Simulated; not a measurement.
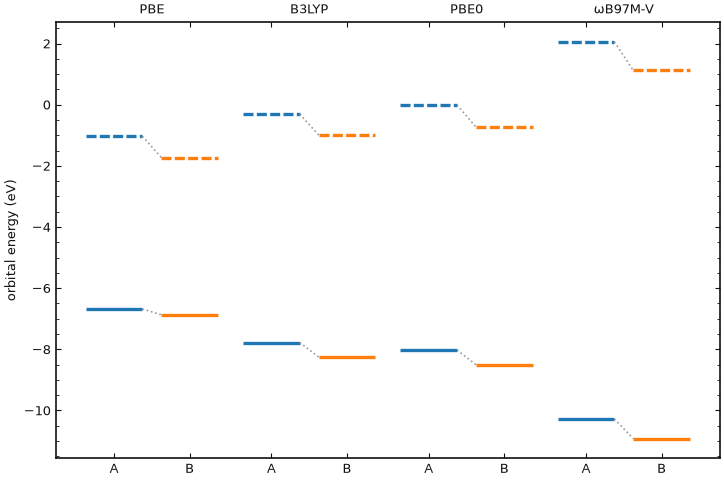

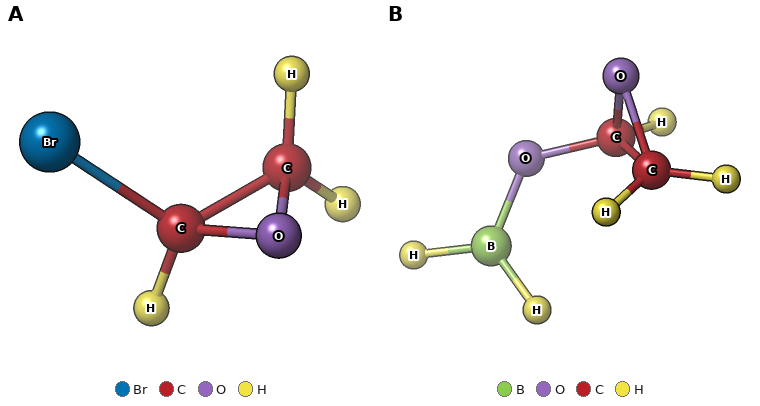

One change: A, C₂H₃BrO (SMILES Br[C@H]1CO1), becomes B, C₂H₅BO₂ (SMILES BO[C@@H]1CO1). Br on C is replaced by BH₂O (bound through O). HOMO (solid) and LUMO (dashed) computed in def2-TZVPP at PBE0-D4/def2-TZVP geometries, both minima by their frequencies, gas phase. Empty levels above zero depend strongly on the basis.

Q: What does the change do to HOMO and LUMO?

A: PBE: the HOMO falls by 0.19 eV, the LUMO falls by 0.70 eV, and the separation goes from 5.65 to 5.14 eV. B3LYP: the HOMO falls by 0.48 eV, the LUMO falls by 0.68 eV, and the separation goes from 7.47 to 7.26 eV. PBE0: the HOMO falls by 0.48 eV, the LUMO falls by 0.72 eV, and the separation goes from 8.01 to 7.77 eV. ωB97M-V: the HOMO falls by 0.64 eV, the LUMO falls by 0.93 eV, and the separation goes from 12.33 to 12.04 eV.

Q: Do the functionals agree on the effect?

A: They agree on the direction for both levels; the HOMO shift lies between −0.64 and −0.19 eV and the LUMO shift between −0.93 and −0.68 eV, while the separations themselves differ by up to 6.9 eV between functionals.

Known limits of this run: one conformer of each flexible molecule.
